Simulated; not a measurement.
Consider Ge wire along [110], 6 atoms a period, H-terminated.

The structure is that after relaxation.

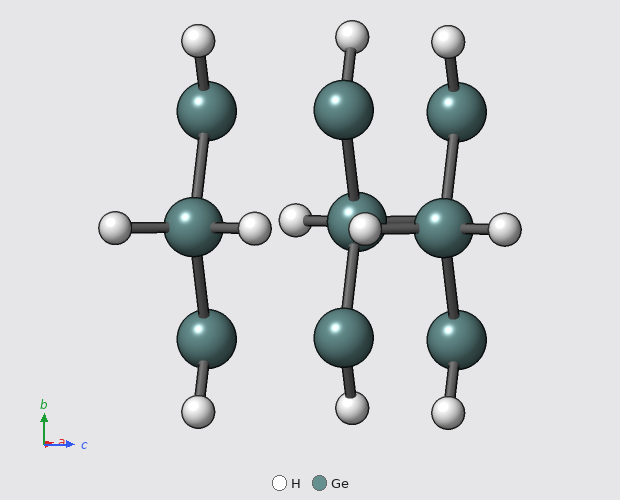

The structure (hydrogen white, germanium teal). Some periodic images of atoms are drawn too.

The cell holds 14 atoms: 8 H and 6 Ge. Cell: a = 12.921 Å, b = 13.420 Å, c = 4.459 Å, α = 90.0°, β = 90.0°, γ = 90.0°. Vacuum lies along a and b. The structure's axis is c.

```xyz
14
Lattice="12.9210 0.0000 0.0000 0.0000 13.4200 0.0000 0.0000 0.0000 4.4591" Properties=species:S:1:pos:R:3
H     4.9042    9.9751    0.0000
H     4.9042    3.4453    0.0000
Ge    5.8181    4.7048    0.0000
H     9.4348    6.7102    0.9853
H     3.4865    6.7102    1.2442
Ge    7.1032    8.7156    2.2296
Ge    7.1032    4.7048    2.2296
H     8.0171    9.9751    2.2296
H     8.0171    3.4453    2.2296
Ge    8.5198    6.7102    2.2296
H     3.4865    6.7102    3.2149
H     9.4348    6.7102    3.4738
Ge    4.4015    6.7102    0.0000
Ge    5.8181    8.7156    0.0000
```

Method: DFT PBE, plane waves, PAW; relaxation at a fixed period; PAW set soft_1. Settings: stretch 1.06, cutoff 420 eV, 1×1×14 k-mesh, Fermi-Dirac occupations, smearing width 0.05 eV, PAW set soft 1. Values taken over the cell's volume include its vacuum.

Question: Predict the electronic bands.

The 92 valence electrons fill 46 bands exactly, which allows a gap. On this path the gap is direct, 1.97 eV, with the valence top at Γ and the conduction bottom at Γ.

The electronic bands at the labelled points (eV, zero at the Fermi level):

| point | band 43 | band 44 | band 45 | band 46 | band 47 | band 48 | band 49 | band 50 |
| --- | --- | --- | --- | --- | --- | --- | --- | --- |
| Γ | -1.40 | -1.25 | -1.16 | -0.98 | 0.99 | 1.03 | 3.13 | 3.40 |
| Z | -1.71 | -1.71 | -1.60 | -1.60 | 3.23 | 3.23 | 3.67 | 3.67 |

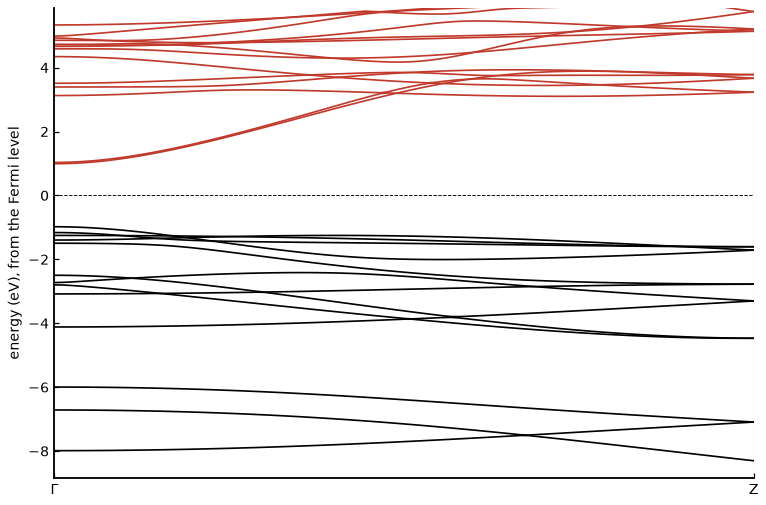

Electronic bands along the path; lines of filled and empty bands in two colours.

Cost of the run (relaxation of atoms and bands, PBE, Ge3H4, 14 atoms, k-mesh 1×1×14, cutoff 420 eV): 82 s of wall time on 4 threads of Arm Neoverse N1, shared host.

[Logs are printed without paths, hosts, clocks, repeated set-up lines and the standing remarks that a program may print on its own settings, such as how far it seeks lower states.]

[Hosts, paths, dates, database ids (printed as entryN), source tags and the programs' standing remarks are cut or masked in the printed files.]
